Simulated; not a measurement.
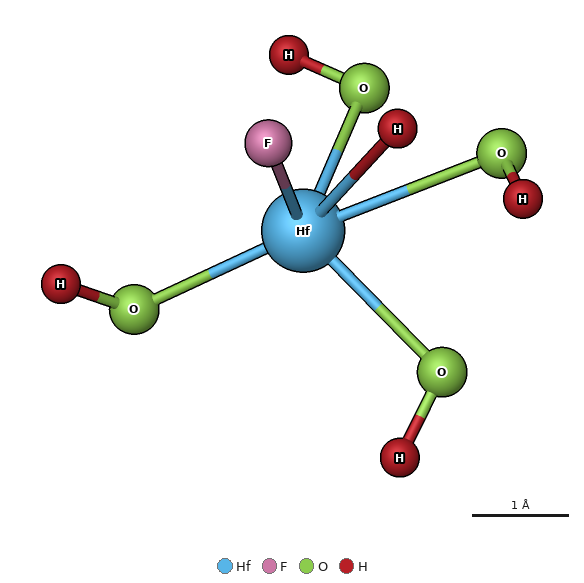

Fig. 1: The structure as given in the input (ball-and-stick view, seen at a tilt). Sticks mark near contacts. Bond lengths as drawn: F–Hf 2.33 Å, Hf–O 2.07 to 2.37 Å, H–Hf 2.36 Å and H–O 1.01 Å.

**Run report: HfH5O4F, geometry relaxation (part 1 of 2)**

HfH5O4F, computed with RKS B3LYP/def2-SVP.

The input holds or restrains some coordinates. It belongs to a series of runs on one base structure; here: pulled along the bonds that form and break, towards end A.

### What the program printed
```
The last accepted step is kept in [file] (removed where the run ends without a failure and the disk answers)
Engine: dft, aarch64-unknown-linux-gnu
Functional definition: B3LYP
  parameter a0 = 0.2
  parameter ax = 0.72
  parameter ac = 0.81
  exchange = (1 - a0 - ax)*slater_x + ax*b88_x + a0*exact_x
  correlation = (1 - ac)*vwn_rpa_c + ac*lyp_c
1320 factors; integrals over basis functions are off by at most 3.0e-4 eV
mean field evaluation 1: about -12266.4060 eV, gradient 1.1e2 eV
mean field evaluation 2: about -11961.4148 eV, gradient 3.7e2 eV
mean field evaluation 4: about -12286.9266 eV, gradient 3.6e1 eV
mean field evaluation 8: about -12289.1494 eV, gradient 4.4e-1 eV
mean field evaluation 16: about -12289.1922 eV, gradient 1.3e-4 eV
mean field -12289.19224219 eV, -451.6194849868 hartree, gradient 3.8e-5 eV, S^2 0.000000; 0 other end points of the search recorded, 0 dependent functions left out
the calculation of the forces begins
reference -12289.19259708 eV, -451.6194980289 hartree; 29, 29 occupied and 98, 98 virtual orbitals, 1320 factors
relax step   1: F+E_penalty+E_count = -12289.19224219 eV  Δ(F+E_penalty+E_count) = +0.000e0 eV  max|allowed force component| = 5.139e0 eV/Å  E_restraint = 26.03746590 eV  max|allowed force component, restraints' pulls added| = 2.624e1 eV/Å  Δτ_max = 0.0000 Å  (30 SCF iters, accepted)
  distance Hf 0 - O 8 = 2.3699 Å
  distance H 10 - F 1 = 1.3793 Å
  distance Hf 0 - F 1 = 2.3300 Å
  distance H 10 - O 8 = 1.5146 Å
these checks for a lower state are left out or cut short: starts, cluster_reference, orbital_swaps, neighbouring_geometries, increment
1320 factors; integrals over basis functions are off by at most 4.1e-4 eV
mean field -12289.92713802 eV, -451.6464919104 hartree, gradient 1.0e-5 eV, S^2 0.000000; 0 other end points of the search recorded, 0 dependent functions left out
[... from here on the field's lines of each further geometry are left out, up to the last ...]
relax step   2: F+E_penalty+E_count = -12289.92713802 eV  Δ(F+E_penalty+E_count) = -7.349e-1 eV  max|allowed force component| = 4.756e0 eV/Å  E_restraint = 11.52386451 eV  max|allowed force component, restraints' pulls added| = 1.936e1 eV/Å  Δτ_max = 0.1927 Å  (36 SCF iters, accepted)
relax step   3: F+E_penalty+E_count = -12290.96108978 eV  Δ(F+E_penalty+E_count) = -1.034e0 eV  max|allowed force component| = 5.942e0 eV/Å  E_restraint = 3.76490350 eV  max|allowed force component, restraints' pulls added| = 9.014e0 eV/Å  Δτ_max = 0.1948 Å  (36 SCF iters, accepted)
relax step   4: F+E_penalty+E_count = -12291.88460783 eV  Δ(F+E_penalty+E_count) = -9.235e-1 eV  max|allowed force component| = 4.515e0 eV/Å  E_restraint = 0.80931200 eV  max|allowed force component, restraints' pulls added| = 3.596e0 eV/Å  Δτ_max = 0.1948 Å  (36 SCF iters, accepted)
relax step   5: F+E_penalty+E_count = -12292.46225530 eV  Δ(F+E_penalty+E_count) = -5.776e-1 eV  max|allowed force component| = 2.579e0 eV/Å  E_restraint = 0.05719556 eV  max|allowed force component, restraints' pulls added| = 1.746e0 eV/Å  Δτ_max = 0.1906 Å  (35 SCF iters, accepted)
relax step   6: F+E_penalty+E_count = -12292.71095347 eV  Δ(F+E_penalty+E_count) = -2.487e-1 eV  max|allowed force component| = 1.721e0 eV/Å  E_restraint = 0.02144396 eV  max|allowed force component, restraints' pulls added| = 9.305e-1 eV/Å  Δτ_max = 0.2000 Å  (36 SCF iters, accepted)
relax step   7: F+E_penalty+E_count = -12292.87401225 eV  Δ(F+E_penalty+E_count) = -1.631e-1 eV  max|allowed force component| = 9.369e-1 eV/Å  E_restraint = 0.01304186 eV  max|allowed force component, restraints' pulls added| = 3.504e-1 eV/Å  Δτ_max = 0.2000 Å  (36 SCF iters, accepted)
relax step   8: F+E_penalty+E_count = -12292.94283965 eV  Δ(F+E_penalty+E_count) = -6.883e-2 eV  max|allowed force component| = 6.791e-1 eV/Å  E_restraint = 0.00989833 eV  max|allowed force component, restraints' pulls added| = 4.528e-1 eV/Å  Δτ_max = 0.1999 Å  (36 SCF iters, accepted)
relax step   9: F+E_penalty+E_count = -12292.93611502 eV  Δ(F+E_penalty+E_count) = +6.725e-3 eV  max|allowed force component| = 1.070e0 eV/Å  E_restraint = 0.01103891 eV  max|allowed force component, restraints' pulls added| = 1.070e0 eV/Å  Δτ_max = 0.1947 Å  (30 SCF iters, rejected (line search))
relax step  10: F+E_penalty+E_count = -12292.97922081 eV  Δ(F+E_penalty+E_count) = -3.638e-2 eV  max|allowed force component| = 7.063e-1 eV/Å  E_restraint = 0.01028809 eV  max|allowed force component, restraints' pulls added| = 3.212e-1 eV/Å  Δτ_max = 0.0974 Å  (29 SCF iters, accepted)
relax step  11: F+E_penalty+E_count = -12293.01396521 eV  Δ(F+E_penalty+E_count) = -3.474e-2 eV  max|allowed force component| = 6.785e-1 eV/Å  E_restraint = 0.01078426 eV  max|allowed force component, restraints' pulls added| = 2.597e-1 eV/Å  Δτ_max = 0.0999 Å  (30 SCF iters, accepted)
relax step  12: F+E_penalty+E_count = -12293.06005436 eV  Δ(F+E_penalty+E_count) = -4.609e-2 eV  max|allowed force component| = 6.413e-1 eV/Å  E_restraint = 0.01162568 eV  max|allowed force component, restraints' pulls added| = 2.510e-1 eV/Å  Δτ_max = 0.1496 Å  (29 SCF iters, accepted)
relax step  13: F+E_penalty+E_count = -12293.08568679 eV  Δ(F+E_penalty+E_count) = -2.563e-2 eV  max|allowed force component| = 6.631e-1 eV/Å  E_restraint = 0.01139066 eV  max|allowed force component, restraints' pulls added| = 1.989e-1 eV/Å  Δτ_max = 0.1999 Å  (29 SCF iters, accepted)
the calculation of the forces begins
reference -12293.10769474 eV, -451.7633752141 hartree; 29, 29 occupied and 98, 98 virtual orbitals, 1320 factors
relax step  14: F+E_penalty+E_count = -12293.10734639 eV  Δ(F+E_penalty+E_count) = -2.166e-2 eV  max|allowed force component| = 6.289e-1 eV/Å  E_restraint = 0.01099970 eV  max|allowed force component, restraints' pulls added| = 8.808e-2 eV/Å  Δτ_max = 0.1290 Å  (29 SCF iters, accepted)
  distance Hf 0 - O 8 = 3.2602 Å
  distance H 10 - F 1 = 2.1204 Å
  distance Hf 0 - F 1 = 1.9709 Å
  distance H 10 - O 8 = 0.9865 Å
1320 factors; integrals over basis functions are off by at most 6.6e-4 eV
mean field evaluation 128: about -12293.1073 eV, gradient 5.7e-2 eV
```

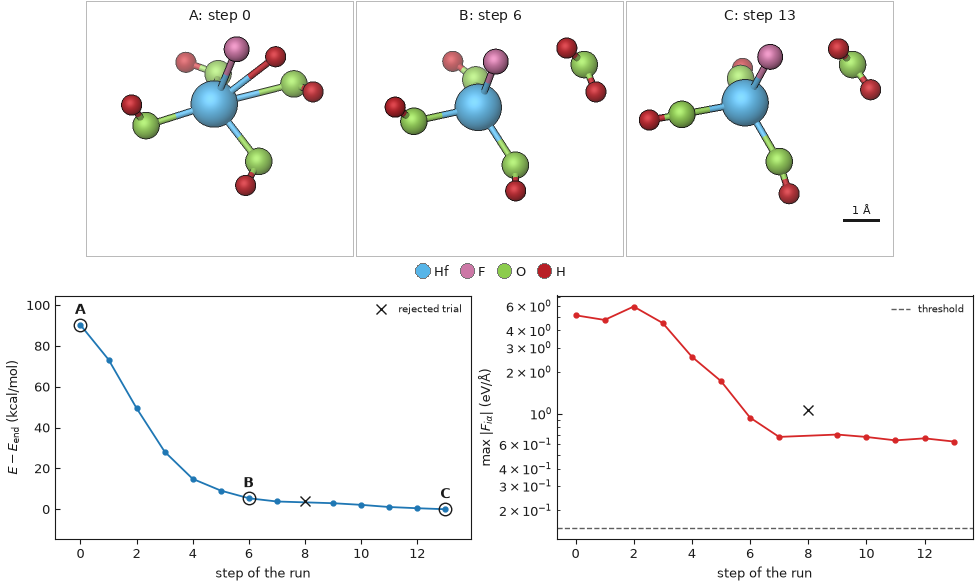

Fig. 2: Frames of the restrained relaxation (ball-and-stick view, seen at a tilt) above the curves, on which the letters mark them (the first geometry is step 0 here and step 1 in the log).

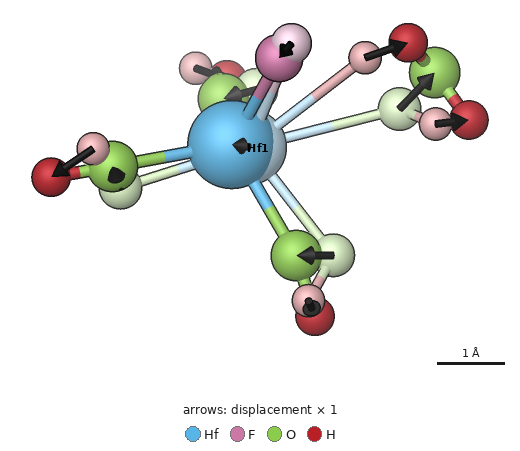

Fig. 3: Start (faint) and end (solid) with the displacements as black arrows, at true length (ball-and-stick view, seen at a tilt). The two geometries are laid on each other by the best rigid fit. Over 13 geometry steps the energy falls by 90.3 kcal/mol. The largest force component goes from 5.1 to 0.63 eV/Å. The line search rejected the trial step at point 8 (counted from 0) and went back. O9 moves most after the best rigid fit: 0.81 Å. Largest moves by element: O 0.81 Å, H 0.77 Å, Hf 0.32 Å, F 0.31 Å. Distances before and after: Hf1–O9 2.370 → 3.260 Å, Hf1–H11 2.356 → 3.109 Å, O9–H11 1.515 → 0.986 Å, Hf1–F2 2.330 → 1.971 Å. New bonds form: O9–H11 (1.51 → 0.99 Å). Bonds break: Hf1–H11 (2.36 → 3.11 Å), Hf1–O9 (2.37 → 3.26 Å). Among the angles that change: Hf1–O7–H8 109.5° → 172.7°, Hf1–O5–H6 109.5° → 172.1°, Hf1–O3–H4 109.5° → 166.4°. (Atoms are counted from 1 in the order of the input.)

```
mean field -12293.10734639 eV, -451.7633624124 hartree, gradient 1.6e-5 eV, S^2 0.000000; 1 other end points of the search recorded, 0 dependent functions left out
the calculation of the forces begins
reference -12293.10769474 eV, -451.7633752141 hartree; 29, 29 occupied and 98, 98 virtual orbitals, 1320 factors
Total energy: -12293.10769474 eV, -451.7633752141 hartree
Atom 0 at    -0.165358    -0.265920     0.090726 Å, force     0.173751     0.179579     0.349019 eV/Å
Atom 1 at    -0.035165    -0.091985     2.049606 Å, force     0.018148     0.053841    -0.264677 eV/Å
Atom 2 at     1.600040    -0.509075    -0.679070 Å, force     0.015651     0.012010     0.010622 eV/Å
Atom 3 at     2.356865    -0.746664    -1.216108 Å, force    -0.043810     0.013715     0.015797 eV/Å
Atom 4 at    -1.193712     1.142317    -0.739144 Å, force    -0.036071     0.014864    -0.021733 eV/Å
Atom 5 at    -1.587925     1.900083    -1.171159 Å, force     0.033110    -0.000350     0.023791 eV/Å
Atom 6 at    -1.142918    -1.904184    -0.180446 Å, force     0.005725    -0.013418     0.008424 eV/Å
Atom 7 at    -1.687053    -2.658049    -0.403534 Å, force    -0.016356    -0.009281    -0.015465 eV/Å
Atom 8 at     1.390446     2.281240     1.402235 Å, force    -0.381694    -0.628937     0.444489 eV/Å
Atom 9 at     2.318226     2.015953     1.336530 Å, force     0.019807     0.007932    -0.013047 eV/Å
Atom 10 at     1.049753     1.727383     2.144064 Å, force     0.211738     0.370044    -0.537220 eV/Å
Dipole moment:     0.173392    -0.211915    -0.421934 e Å
```

### Trajectory as extended XYZ (Å, eV, eV/Å), 14 frames, from step=1 to step=14
```
11
Properties=species:S:1:pos:R:3:forces:R:3 step=1 energy=-12289.19224
Hf    0.0000    0.0000    0.0000    1.6429   2.9448  -0.3343
F     0.0000    0.0000    2.3300    0.8151   1.0014  -2.5374
O     1.9520    0.0000   -0.6893   -1.5049  -2.9926   0.2391
H     2.2684   -0.9521   -0.8060   -0.3355   1.5001  -0.1921
O    -0.9750    1.6891   -0.6893   -1.1871  -2.9161   0.2212
H    -1.9328    1.4584   -0.9117    1.5102   0.5952   0.1524
O    -0.9750   -1.6891   -0.6893    0.0826   0.7304   2.5517
H    -1.4296   -2.1548    0.0831    0.5658   0.4121  -1.5888
O     1.2429    1.8744    0.7473   -0.8156  -2.9396   5.1392
H     2.0199    1.5607    1.3113   -0.1758   0.9141  -1.8511
H     0.7324    1.1045    1.9476   -0.5976   0.7502  -1.7998
11
Properties=species:S:1:pos:R:3:forces:R:3 step=2 energy=-12289.92714
Hf   -0.0731   -0.1062    0.0164    2.8865   4.7560   0.7339
F    -0.0538   -0.0835    2.2501    0.1386   0.0315  -2.9595
O     1.9227   -0.0234   -0.6813   -2.2158  -2.1723   0.6964
H     2.2683   -0.9459   -0.8097   -0.1470   0.9487  -0.1629
O    -0.9769    1.6529   -0.6821   -0.5957  -3.0705   0.5410
H    -1.9257    1.4630   -0.9124    0.9486   0.4782   0.0411
O    -0.9781   -1.6916   -0.6760   -0.5444  -0.4723   1.3150
H    -1.4290   -2.1563    0.0743    0.1469  -0.0785  -1.0239
O     1.2867    1.9799    0.8998   -2.5735  -3.8118   4.6516
H     2.0498    1.5588    1.3142    1.7670   0.5214  -1.0134
H     0.8124    1.2432    1.8404    0.1890   2.8697  -2.8194
11
Properties=species:S:1:pos:R:3:forces:R:3 step=3 energy=-12290.96109
Hf   -0.1203   -0.1787    0.0308    3.6252   5.9420   1.1216
F    -0.1138   -0.1799    2.1587   -0.0571  -0.1916  -2.7429
O     1.8877   -0.0451   -0.6681   -2.4031  -1.5858   0.8906
H     2.2678   -0.9384   -0.8116   -0.0040   0.5180  -0.1561
O    -0.9787    1.6109   -0.6716   -0.1419  -2.9267   0.7209
H    -1.9194    1.4680   -0.9130    0.4575   0.3596  -0.0576
O    -0.9896   -1.7060   -0.6697   -0.9887  -1.4426   0.1400
H    -1.4326   -2.1638    0.0667   -0.2752  -0.5668  -0.4585
O     1.3220    2.0537    1.0331   -2.1602  -3.0318   3.1766
H     2.0918    1.5613    1.3060    2.3800   0.3133  -1.0458
H     0.8883    1.4092    1.7725   -0.4325   2.6124  -1.5888
11
Properties=species:S:1:pos:R:3:forces:R:3 step=4 energy=-12291.88461
Hf   -0.1347   -0.2010    0.0158    2.8550   4.5151   0.4339
F    -0.1473   -0.2424    2.0376   -0.0589  -0.1093  -1.5381
O     1.8266   -0.0805   -0.6426   -1.7078  -1.1488   0.6700
H     2.2681   -0.9339   -0.8158   -0.0034   0.3935  -0.0932
O    -0.9800    1.5406   -0.6529   -0.1951  -2.0785   0.4777
H    -1.9167    1.4735   -0.9173    0.2986   0.2857  -0.0505
O    -1.0145   -1.7424   -0.6723   -0.6792  -1.0304  -0.1072
H    -1.4500   -2.1921    0.0624   -0.4360  -0.7270  -0.1441
O     1.3892    2.1659    1.1775   -0.0695  -2.3025   1.1838
H     2.1575    1.5669    1.2725    0.8327   0.9133  -0.9674
H     0.9049    1.5365    1.7688   -0.8363   1.2887   0.1350
11
Properties=species:S:1:pos:R:3:forces:R:3 step=5 energy=-12292.46226
Hf   -0.1193   -0.1825   -0.0456    0.9204   1.4765   0.5547
F    -0.1410   -0.2388    1.9252   -0.0347  -0.0156  -0.5513
O     1.7704   -0.1319   -0.6197   -0.0280  -0.7698  -0.0187
H     2.2720   -0.9401   -0.8269    0.0020   0.3898  -0.0291
O    -0.9998    1.4647   -0.6486   -0.6624  -0.5080  -0.1737
H    -1.9304    1.4808   -0.9308    0.2918   0.2642   0.0071
O    -1.0435   -1.7800   -0.6677   -0.1677  -0.1900   0.2006
H    -1.4829   -2.2476    0.0544   -0.2817  -0.5007  -0.1778
O     1.4666    2.2535    1.3280    0.5655  -2.5790   0.3962
H     2.2117    1.5882    1.2267   -0.5534   1.4127  -0.2912
H     0.8994    1.6249    1.8388   -0.0518   1.0200   0.0832
```

Run time: the B3LYP/def2-SVP relaxation behind this (11 atoms in its input) needed 31 s (wall time) on 4 threads of Arm Neoverse V2, with a peak memory of 0.32 GiB. Command: `dft run input.yaml --threads 4 --pin off --max-ram 5120MiB --backend cpu --events-out ev --progress --plain --runs-dir out`. The host was shared, and the program was a development build.
